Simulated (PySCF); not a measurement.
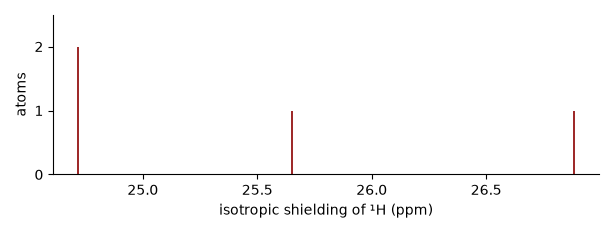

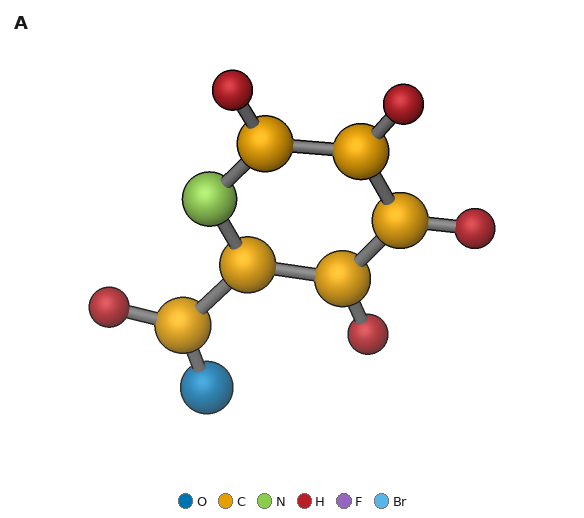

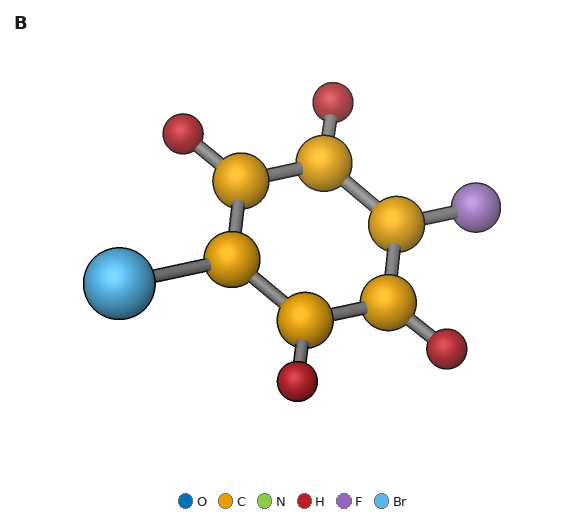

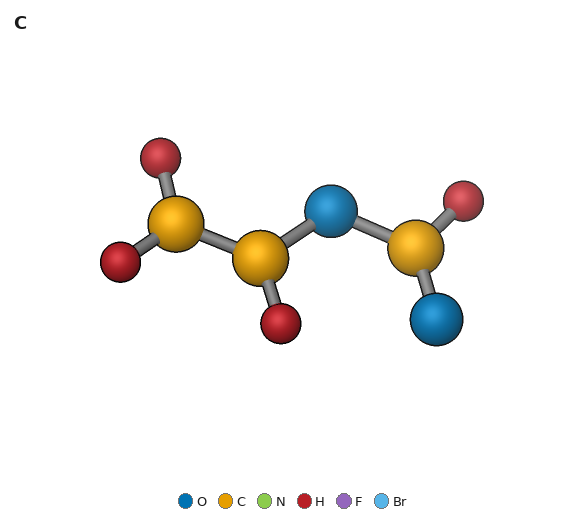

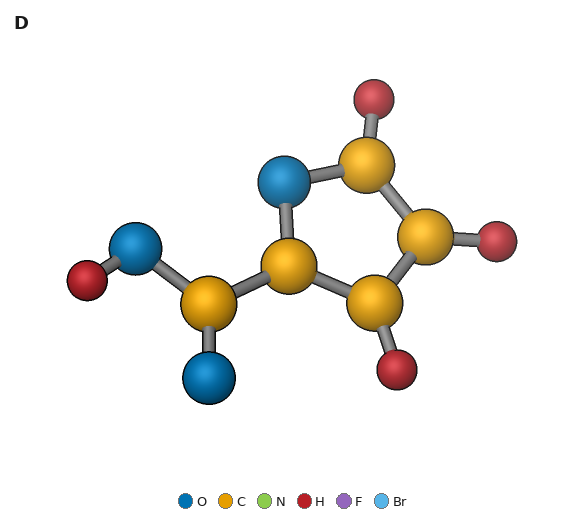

The sticks are computed shieldings of one of the molecules, for one fixed geometry (PBE0-D3(BJ)/def2-SVP) with near-equal lines merged to their mean. Low shielding means a high chemical shift. Method: GIAO PBE0/6-31G* NMR shielding, non-relativistic, gas phase (PySCF 2.14.0).

### Match the spectrum to a structure.

D, `O=C(O)c1ccco1`. Its 4 H atoms give lines at 24.72 (2 atoms), 25.65, 26.88 ppm.

Run times: 4 timed runs behind this (PBE0/6-31G* NMR shielding; inputs of 9 to 13 atoms) took 5 to 18 s of wall time each, on one thread (processor not recorded).
